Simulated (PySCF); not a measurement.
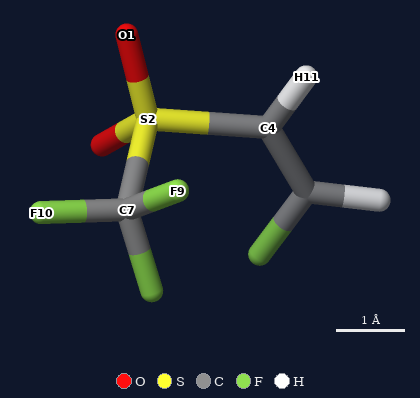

Figure 1. The input geometry (stick view, seen at a tilt; atoms are numbered from 1 in the order of the input).

C3H2F4O2S: NMR shielding calculation

The run: NMR shielding calculation of C3H2F4O2S. Method and program: GIAO PBE0/pcSseg-1 NMR shielding, non-relativistic, gas phase (PySCF 2.14.0).

The geometry comes from this level: GFN2-xTB. Figures and captions count atoms from 1; the log counts them from 0 in places.

### Input file
```
{"job": {"kind": "nmr", "xc": "PBE0", "basis": "pcSseg-1", "pop": true}, "charge": 0, "multiplicity": 1}
O      0.707292    -1.909474     1.106673
S      0.252128    -1.070528     0.049567
O     -0.072948    -1.634532    -1.214273
C     -1.059262    -0.023614     0.674725
C     -1.804972     0.712399    -0.126997
F     -1.636811     0.739169    -1.435603
C      1.613824     0.222390    -0.220075
F      1.238736     1.128296    -1.117752
F      1.817149     0.856527     0.936252
F      2.744814    -0.336513    -0.611599
H     -1.186001    -0.046981     1.739555
H     -2.612751     1.362176     0.193499
```

The first line tells a small driver script what to run in PySCF; the rest is the geometry in Å.

Hardware: 1 CPU thread, shared host.

Launched with:
```bash
OMP_NUM_THREADS=1 python <driver script> task.json out
```

### What the program printed
```
coarse grid: 12640 points
cycle   1  E = -1062.0271421312  dE =  2.576e+00  |g| = 1.506e+00  |ddm| = 3.521e+00
cycle   2  E = -1060.7024731510  dE =  1.325e+00  |g| = 3.114e+00  |ddm| = 3.506e+00
cycle   3  E = -1062.4203863799  dE = -1.718e+00  |g| = 2.563e-01  |ddm| = 2.710e+00
cycle   4  E = -1062.4269784249  dE = -6.592e-03  |g| = 1.841e-01  |ddm| = 3.282e-01
cycle   5  E = -1062.4334034246  dE = -6.425e-03  |g| = 3.465e-02  |ddm| = 1.380e-01
cycle   6  E = -1062.4336421836  dE = -2.388e-04  |g| = 1.400e-02  |ddm| = 4.108e-02
cycle   7  E = -1062.4336773472  dE = -3.516e-05  |g| = 4.237e-03  |ddm| = 1.344e-02
cycle   8  E = -1062.4336802458  dE = -2.899e-06  |g| = 1.390e-03  |ddm| = 3.840e-03
final grid: 124952 points
cycle   9  E = -1062.5395630459  dE = -3.708e-05  |g| = 1.122e-02  |ddm| = 2.504e-02
cycle  10  E = -1062.5395264067  dE =  3.664e-05  |g| = 1.795e-02  |ddm| = 2.362e-02
cycle  11  E = -1062.5395867291  dE = -6.032e-05  |g| = 2.333e-03  |ddm| = 1.517e-02
cycle  12  E = -1062.5395877418  dE = -1.013e-06  |g| = 3.828e-04  |ddm| = 2.051e-03
cycle  13  E = -1062.5395877633  dE = -2.150e-08  |g| = 2.424e-04  |ddm| = 4.811e-04
cycle  14  E = -1062.5395877756  dE = -1.231e-08  |g| = 4.637e-05  |ddm| = 2.063e-04
cycle  15  E = -1062.5395877759  dE = -2.792e-10  |g| = 2.401e-05  |ddm| = 4.760e-05
```

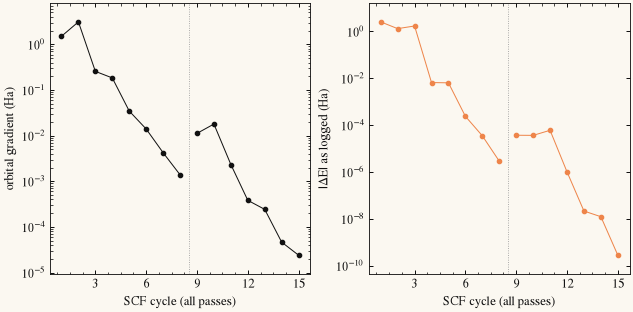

Figure 2. Convergence of the self-consistent field: orbital gradient and size of the energy change against the SCF cycle. The dotted line marks the change from a coarse to the final integration grid. The first 8 cycles use a coarse grid, the final grid takes over at cycle 9, and the field converges after 15 cycles in all.

```
converged SCF energy = -1062.5395877759

GIAO shielding tensors (ppm)
atom      isotropic    diamagn.    paramagn.     s11        s22        s33       span
  0 O      126.235     397.071    -270.836     64.451    116.619    197.636    133.186
  1 S      212.640    1050.717    -838.078     56.630    188.788    392.501    335.871
  2 O      120.225     398.219    -277.994     68.576    116.680    175.418    106.842
  3 C       65.631     265.737    -200.106    -19.924    103.757    113.059    132.983
  4 C       16.102     245.026    -228.925    -83.614     43.085     88.834    172.448
  5 F      248.223     474.117    -225.894    111.584    186.830    446.254    334.670
  6 C       54.846     248.745    -193.899     48.945     57.004     58.590      9.645
  7 F      261.803     474.828    -213.025    198.811    237.771    348.827    150.016
  8 F      258.583     474.257    -215.674    191.576    238.016    346.158    154.582
  9 F      267.935     468.800    -200.866    207.775    251.614    344.416    136.641
 10 H       25.722      31.956      -6.234     24.312     24.553     28.300      3.988
 11 H       24.281      27.247      -2.965     21.480     25.172     26.192      4.713
```

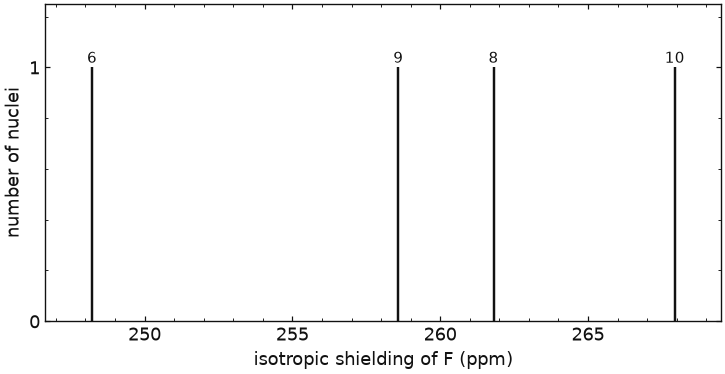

Figure 3. Isotropic shieldings of the fluorine nuclei in this fixed geometry, labelled by atom number; shielding grows to the right, so chemical shift grows to the left. The least shielded is F6 (248.2 ppm), the most shielded F10 (267.9 ppm).

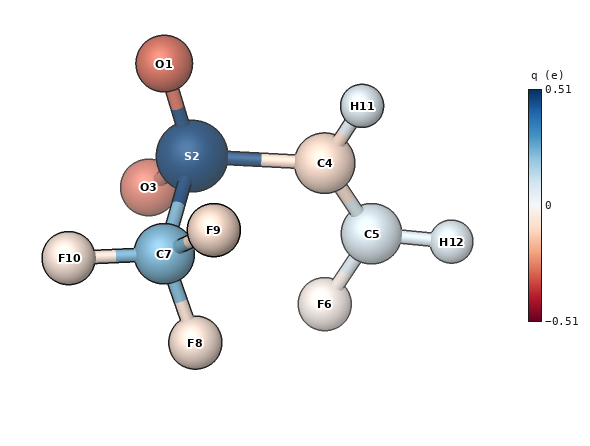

Figure 4. Hirshfeld charges, as the colour of each atom (ball-and-stick view, seen at a tilt; atoms are numbered from 1 in the order of the input). By element: O −0.30 to −0.29, S +0.48, C −0.11 to +0.24, F −0.08 to −0.04 and H +0.07 to +0.08 e.

### Key numbers

| quantity | value |
| --- | --- |
| outcome | converged |
| total energy | −1062.539588 hartree |
| HOMO | −9.24 eV |
| LUMO | −1.84 eV |
| dipole moment | 4.57 D |
| isotropic shielding, O | 120.2 to 126.2 ppm |
| isotropic shielding, S | 212.6 ppm |
| isotropic shielding, C | 16.1 to 65.6 ppm |
| isotropic shielding, F | 248.2 to 267.9 ppm |
| isotropic shielding, H | 24.3 to 25.7 ppm |
| wall time | 25 s |
| peak memory | 0.87 GiB |

Settings chosen away from the usual ones: PBE0/pcSseg-1.

Hardware used: one thread of Arm Neoverse V1. The machine was shared with other jobs.
